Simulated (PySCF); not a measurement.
Single-point calculation, with input and output: BSiNH$_{4}$S (charge +1)

- system: BSiNH$_{4}$S, charge +1, multiplicity 2
- method: CCSD(T)/6-31G*, UHF (PySCF 2.14.0)

The run did not end well. The geometry is that of the parent species in another charge or spin state. The geometry comes from this level: PBE0-D4/def2-TZVP.

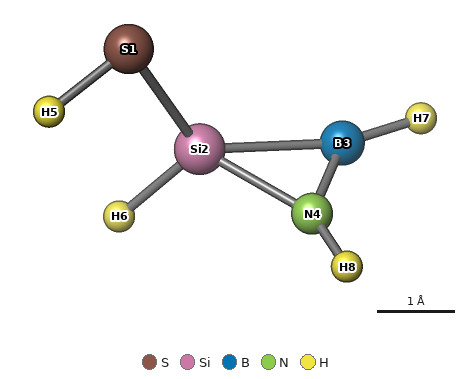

The structure as given in the input (ball-and-stick view, seen at a tilt; atoms are numbered from 1 in the order of the input).

### The input (run.py)
```python
from pyscf import gto, cc

mol = gto.M(
    atom='''
S     -2.198700    -0.554700    -0.360400
Si    -0.326600    -0.039100     0.515400
B      1.350500    -0.825500     0.014200
N      0.999600     0.392100    -0.541100
H     -2.816800     0.582000     0.001900
H     -0.578800     0.932200     1.605800
H      2.264800    -1.577600    -0.080200
H      1.398200     1.033600    -1.211500
''',
    charge=1,
    verbose=3,
    spin=1,
    max_memory=40,
    basis='6-31g*',
)

calc0 = mol.UHF()
calc0.max_cycle = 60
calc0.direct_scf_tol = 1e-06
calc0.conv_tol = 1e-08
calc0.kernel()

mycc = cc.CCSD(calc0, frozen=12)
mycc.kernel()
e_t = mycc.ccsd_t()
energy = mycc.e_tot + e_t
print(f'total energy: {energy:.8f} hartree')
```

Run on 1 thread of Arm Neoverse V1, 24 GiB of memory available, shared host.

Command:
```bash
OMP_NUM_THREADS=1 python run.py
```

### What the program printed
```
WARN: HOMO -0.226740089772454 >= LUMO -0.226740089772454

SCF not converged.
SCF energy = -767.593210028829 after 60 cycles  <S^2> = 0.75959585  2S+1 = 2.0095729
E(UCCSD) = -768.0569963839481  E_corr = -0.4639049392183074
UCCSD(T) correction = -0.0176246284077999
total energy: -768.07462101 hartree
```

### Outcome

| quantity | value |
| --- | --- |
| outcome | not converged |
| total energy | −768.074621 hartree |
| SCF energy | −767.593210 hartree |
| correlation energy | −0.481411 hartree |
| (T) correction | −0.017625 hartree |
| basis functions | 72 |
| T1 diagnostic | 0.054 |
| ⟨S²⟩ | 0.760 |
| wall time | 93 s |
| peak memory | 0.34 GiB |

### What went wrong

The run did not converge. Its last values are not results. The record of the run, not the program, notes: dipole of an ion depends on the origin; large T1 diagnostic.
